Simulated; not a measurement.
## CH3Cl2F2NW: single-point calculation

The run: single-point calculation of CH3Cl2F2NW. Method and program: RKS TPSS/def2-TZVPP.

The geometry comes from this level: PBE0-D4/def2-TZVP.

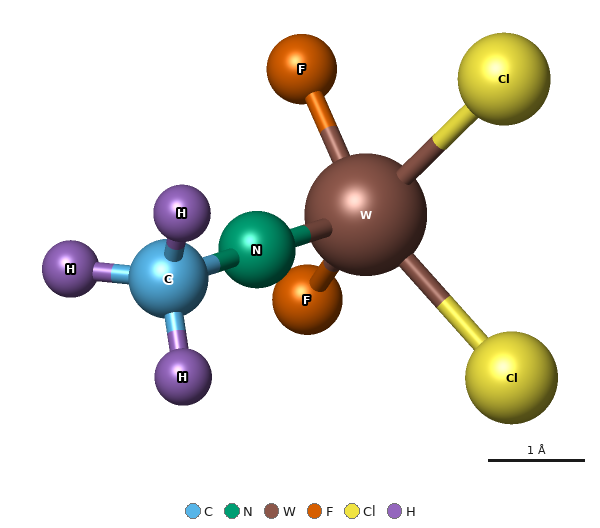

**Figure 1.** The structure as given in the input (ball-and-stick view, seen at a tilt). Sticks mark near contacts. Bond lengths as drawn: Cl–W 2.30 Å, C–H 1.09 Å, C–N 1.41 Å, F–W 1.87 Å and N–W 1.70 Å.

The input:
```yaml
crystal:
  periodic: [false, false, false]
  atoms:
    - {symbol: C, position_ang: [0.498702, -1.720377, -0.036219]}
    - {symbol: N, position_ang: [0.072450, -0.373701, -0.045378]}
    - {symbol: W, position_ang: [-0.420059, 1.253274, -0.032868]}
    - {symbol: F, position_ang: [-2.288757, 1.196944, 0.025174]}
    - {symbol: F, position_ang: [-0.684596, 1.696860, -1.830611]}
    - {symbol: Cl, position_ang: [-0.504322, 1.733299, 2.212274]}
    - {symbol: Cl, position_ang: [1.574118, 2.382733, -0.191828]}
    - {symbol: H, position_ang: [1.539133, -1.780152, -0.367476]}
    - {symbol: H, position_ang: [0.422158, -2.124196, 0.977143]}
    - {symbol: H, position_ang: [-0.125726, -2.315882, -0.707312]}
basis:
  gaussian: {orbitals: def2-TZVPP}
hamiltonian: {xc: {name: TPSS}}
```

Hardware: 4 threads of Arm Neoverse V2, 23 GiB of memory available, shared host.

Launched with:
```bash
dft run in.yaml --threads 4 --pin off --events-out ev --progress --plain --max-ram 11315MiB
```

Output:
```
Error: YAML parse error: error: line 16 column 19: hamiltonian.xc: no functional is named "TPSS"; the names, which are not case-sensitive, are SVWN5, SPW92, PBE, PBE0, PBEsol, revPBE, revPBE0, RPBE, rPW86-PBE, HSE06, wPBEh, LC-wPBE, HISS, HF, BLYP, B3LYP, B3LYP5, BHLYP, CAM-B3LYP, r2SCAN, r2SCANh, r2SCAN0, r2SCAN50, B97, wB97, wB97X, wB97X-V, B97M-V, wB97M-V, B2PLYP, B2GP-PLYP, PBE0-DH, PBE-QIDH
  --> <input>:16:19
   |
14 | basis:
15 |   gaussian: {orbitals: def2-TZVPP}
16 | hamiltonian: {xc: {name: TPSS}}
   |                   ^ hamiltonian.xc: no functional is named "TPSS"; the names, which are not case-sensitive, are SVWN5, SPW92, PBE, PBE0, PBEsol, revPBE, revPBE0, RPBE, rPW86-PBE, HSE06, wPBEh, LC-wPBE, HISS, HF, BLYP, B3LYP, B3LYP5, BHLYP, CAM-B3LYP, r2SCAN, r2SCANh, r2SCAN0, r2SCAN50, B97, wB97, wB97X, wB97X-V, B97M-V, wB97M-V, B2PLYP, B2GP-PLYP, PBE0-DH, PBE-QIDH
```

Outcome:

| quantity | value |
| --- | --- |
| outcome | refused by the program |

What went wrong:

This input holds a deliberate fault: method. The program refused the input: “YAML parse error: error: line 16 column 19: hamiltonian.xc: no functional is named "TPSS" …”

Time and hardware: the run behind this (10 atoms in its input) lasted 0.05 s of wall time on 4 threads of Arm Neoverse V2. The machine was shared, and the program was a development build.
